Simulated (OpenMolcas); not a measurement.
## CO2: single-point calculation

System: CO2, multiplicity 3.
Method: CASSCF/STO-3G (OpenMolcas 26.06).

The geometry is that of the parent species in another charge or spin state. The geometry comes from this level: PBE0-D4/def2-TZVP.

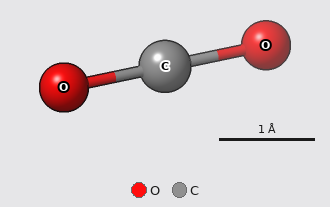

*The input geometry (ball-and-stick view, seen at a tilt).*

Bond lengths as drawn: C–O 1.16 Å.

### Input
```
&gateway
baslib = $CurrDir
coord
3
angstrom
O        0.371620      -1.091900       0.088230
C        0.000120       0.000050       0.000070
O       -0.371750       1.091850      -0.088290
basis = STO-3G
group = NoSym
&seward
&rasscf
fileorb = $CurrDir/step1.UnaOrb
spin = 3
nactel = 2 0 0
inactive = 10
ras2 = 2
orblisting = Nothing
orbappear = Compact
```

Launch command:
```bash
export MOLCAS_MEM=1860
pymolcas step2.input > step2.log
```

### What the program printed
```
--- Start Module: gateway ---

                                              &GATEWAY

                       available to each process: 1.9 GB of memory, 1 thread

 Basis Set     1 Label: O.STO-3G
 Basis set is read from library:.
 basistype.tbl is not found

 Basis Set     2 Label: C.STO-3G
 Basis set is read from library:.
 basistype.tbl is not found

 Basis Set     3 Label: O.STO-3G
 Basis set is read from library:.
 basistype.tbl is not found

++    Symmetry information:
      ---------------------

                    Character Table for C1

                             E
                    a        1  x, y, xy, Rz, z, xz, Ry, yz, Rx, I
--

++    Basis set information:
      ----------------------

      Basis set label: O.STO-3G.........

      Electronic valence basis set:
      ------------------
      Associated Effective Charge   8.000000 au
      Associated Actual Charge      8.000000 au
      Nuclear Model: Point charge

      Shell  nPrim  nBasis  Cartesian Spherical Contaminant
         s       6       2        X
         p       3       1        X

      Basis set label: C.STO-3G.........

      Electronic valence basis set:
      ------------------
      Associated Effective Charge   6.000000 au
      Associated Actual Charge      6.000000 au
      Nuclear Model: Point charge

      Shell  nPrim  nBasis  Cartesian Spherical Contaminant
         s       6       2        X
         p       3       1        X

      Basis set label: O.STO-3G.........

      Electronic valence basis set:
      ------------------
      Associated Effective Charge   8.000000 au
      Associated Actual Charge      8.000000 au
      Nuclear Model: Point charge

      Shell  nPrim  nBasis  Cartesian Spherical Contaminant
         s       6       2        X
         p       3       1        X
--

++    Molecular structure info:
      -------------------------

                    ************************************************
                    **** Cartesian Coordinates / bohr, angstrom ****
                    ************************************************

     Center  Label                x              y              z                     x              y              z
        1      O1               0.702260      -2.063392       0.166731              0.371620      -1.091900       0.088230
        2      C2               0.000227       0.000094       0.000132              0.000120       0.000050       0.000070
        3      O3              -0.702506       2.063297      -0.166844             -0.371750       1.091850      -0.088290

                    ***************************************
                    *    InterNuclear Distances / bohr    *
                    ***************************************

               1 O1            2 C2            3 O3
    1 O1       0.000000
    2 C2       2.185997        0.000000
    3 O3       4.371979        2.185983        0.000000

                    *******************************************
                    *    InterNuclear Distances / angstrom    *
                    *******************************************

               1 O1            2 C2            3 O3
    1 O1       0.000000
    2 C2       1.156780        0.000000
    3 O3       2.313552        1.156772        0.000000

                    **************************************
                    *    Valence Bond Angles / degree    *
                    **************************************
                          Atom centers                 Phi
                      1 O1       2 C2       3 O3       179.98
--

            Nuclear Potential Energy             58.55471184 au

--- Stop Module: gateway /rc=_RC_ALL_IS_WELL_ ---

--- Start Module: seward ---

                                              &SEWARD

                       available to each process: 1.9 GB of memory, 1 thread

               SEWARD will generate:
                  Multipole Moment integrals up to order  2
                  Kinetic Energy integrals
                  Nuclear Attraction integrals (point charge)
                  One-Electron Hamiltonian integrals
                  Velocity integrals
                  Orbital angular momentum around ( -0.0000  -0.0000  -0.0000 )
                  Velocity quadrupole around ( -0.0000  -0.0000  -0.0000 )
                  Two-Electron Repulsion integrals

                   Integrals are discarded if absolute value <: 1.00E-14
                   Integral cutoff threshold is set to       <: 1.00E-16

            Nuclear Potential Energy             58.55471184 au

      Basis set specifications :
      Symmetry species         a
      Basis functions           15

--- Stop Module: seward /rc=_RC_ALL_IS_WELL_ ---

--- Start Module: rasscf ---

                                              &RASSCF

                       available to each process: 1.9 GB of memory, 1 thread

      Header of the ONEINT file:
      --------------------------

      OrdInt status: non-squared

      Cartesian coordinates in angstrom:
      -----------------------------------------------------
      No.  Label        X            Y            Z
      -----------------------------------------------------
       1   O1         0.37162000  -1.09190000   0.08823000
       2   C2         0.00012000   0.00005000   0.00007000
       3   O3        -0.37175000   1.09185000  -0.08829000
      -----------------------------------------------------
      Nuclear repulsion energy =   58.55471184

++    Wave function specifications:
      -----------------------------

      Number of closed shell electrons          20
      Number of electrons in active shells       2
      Max number of holes in RAS1 space          0
      Max nr of electrons in RAS3 space          0
      Number of inactive orbitals               10
      Number of active orbitals                  2
      Number of secondary orbitals               3
      Spin quantum number                      1.0
      State symmetry                             1
--

++    Orbital specifications:
      -----------------------

      Symmetry species                           1
                                                 a
      Frozen orbitals                            0
      Inactive orbitals                         10
      Active orbitals                            2
      RAS1 orbitals                              0
      RAS2 orbitals                              2
      RAS3 orbitals                              0
      Secondary orbitals                         3
      Deleted orbitals                           0
      Number of basis functions                 15
--

++    CI expansion specifications:
      ----------------------------

      Number of CSFs                             1
      Number of determinants                     1
      Number of root(s) required                 1
      Root chosen for geometry opt.              1
      CI root used                               1

      highest root included in the CI            1
      max. size of the explicit Hamiltonian      1
--

++    Optimization specifications:
      ----------------------------

      RASSCF algorithm: Conventional
      Maximum number of macro iterations       200
      Maximum number of SX iterations          100
      Threshold for RASSCF energy            1.000E-08
      Threshold for max MO rotation          1.000E-01
      Threshold for max BLB element          1.000E-04
      Level shift parameter                  5.000E-01
      Make Quasi-Newton update
--

      The MO-coefficients are taken from the file:
      step1.UnaOrb
      Title:UHF natural orbitals

      Total molecular charge    0.00

      ************************************************************************************************************************
      *                                            Wave function control section                                             *
      ************************************************************************************************************************

                                         RASSCF iterations: Energy and convergence statistics
                                         ----------------------------------------------------

          iter iter root      energy       change     param      element    value   shift minimum  type update hh:mm:ss
 Nr of preliminary CI iterations:   1
        1   1    5    1  -184.85027172    0.00E+00   4.08E-04    8  15 1 -1.08E-03*  0.30   0.00    SX    NO    0:00:00
        2   1    5    1  -184.85027279   -1.06E-06* -2.02E-04   10  13 1 -3.96E-04*  0.30   0.00    SX    NO    0:00:00
        3   1    5    1  -184.85027297   -1.79E-07* -1.22E-04   10  13 1 -1.59E-04*  0.30   0.00    SX    NO    0:00:00
        4   1    4    1  -184.85027301   -4.28E-08* -7.03E-05    5  11 1  7.37E-05   0.30   0.00    SX    NO    0:00:00
        5   1    4    1  -184.85027302   -1.23E-08* -9.21E-05    5  11 1  4.24E-05   0.30   2.24    QN   YES    0:00:00
        6   1    4    1  -184.85027303   -5.70E-09  -3.55E-06   10  13 1  7.37E-06   0.30   1.02    QN   YES    0:00:00
      Convergence after  6 iterations
        7   1    4    1  -184.85027303   -6.93E-11  -3.55E-06   10  13 1  3.59E-06   0.30   1.02    QN   YES    0:00:00

      ************************************************************************************************************************
                                                      Wave function printout:
                       occupation of active orbitals, and spin coupling of open shells (u,d: Spin up or down)
      ************************************************************************************************************************

      Note: transformation to natural orbitals
      has been made, which may change the order of the CSFs.

      printout of CI-coefficients larger than  0.05 for root  1
      energy=    -184.850273
      conf/sym  11     Coeff  Weight
             1  uu   1.00000 1.00000

      Natural orbitals and occupation numbers for root  1
      sym 1:   1.000000   1.000000

      ************************************************************************************************************************
      *                                                    Final results                                                     *
      ************************************************************************************************************************

++    Final optimization conditions:
      ------------------------------

      Average CI energy                            -184.85027303
      RASSCF energy for state  1                   -184.85027303
      Super-CI energy                                -0.00000000
      RASSCF energy change                           -0.00000000
      Max change in MO coefficients              -4.045E-06
      Max non-diagonal density matrix element    -3.549E-06
      Maximum BLB matrix element                  3.592E-06
      (orbital pair  10,  13 in symmetry   1)
      Norm of electronic gradient            5.500E-06
--

      Final state energy(ies):
      ------------------------

::    RASSCF root number  1 Total energy:   -184.85027303
      Von Neumann Entropy (Root   1) =  1.00000

      Mulliken population analysis for root number:  1
      -----------------------------------------------

++    Molecular charges:
      ------------------

      Mulliken charges per centre
      ---------------------------

                O1      C2      O3
      Total    8.0812  5.8375  8.0812

      N-E     -0.0812  0.1625 -0.0812

      Total electronic charge=   22.000000

      Total            charge=   -0.000000
--

      Expectation values of various properties for root number:  1
      -----------------------------------------------------------

++    Molecular properties:
      ---------------------

      Charge (e):
                      =   -0.0000
      Dipole Moment (debye):
      Origin of the operator (angstrom)=   -0.0000   -0.0000   -0.0000
                   X= -7.9481E-04               Y= -2.5467E-04               Z=  3.0810E-04           Total=  8.8966E-04
      Quadrupole Moment (debye*angstrom):
      Origin of the operator (angstrom)=   -0.0000   -0.0000   -0.0000
                  XX= -1.3625E+01              XY=  9.3317E-01              XZ= -4.6006E-02              YY= -1.6038E+01
                  YZ=  2.6429E-01              ZZ= -1.2914E+01
      In traceless form (debye*angstrom)
                  XX=  8.5106E-01              XY=  1.3998E+00              XZ= -6.9009E-02              YY= -2.7688E+00
                  YZ=  3.9644E-01              ZZ=  1.9177E+00
--

      Mulliken spin population analysis for root number:  1
      ---------------------------------------------------

++    Molecular charges:
      ------------------

      Mulliken spin population per centre
      ---------------------------

                O1      C2      O3
      Total    0.8060  0.3880  0.8060

      Total electronic spin=    2.000000
--

      Average orbitals are written to the RASORB file
      Natural orbitals for root   1 are written to the RASORB.1 file
      Spin density orbitals for root   1 are written to the SPDORB.1 file

--- Stop Module: rasscf /rc=_RC_ALL_IS_WELL_ ---

.##################.
.# Happy landing! #.
.##################.

    Timing: Wall=1.45 User=1.10 System=0.35
```

### Summary

| quantity | value |
| --- | --- |
| outcome | converged |
| total energy | −184.850273 hartree |
| CASSCF energy | −184.850273 hartree |
| basis functions | 15 |
| hardware | 1 thread of Arm Neoverse V1, 24 GiB of memory available, shared host |
| wall time | 1.7 s |
| peak memory | 0.37 GiB |
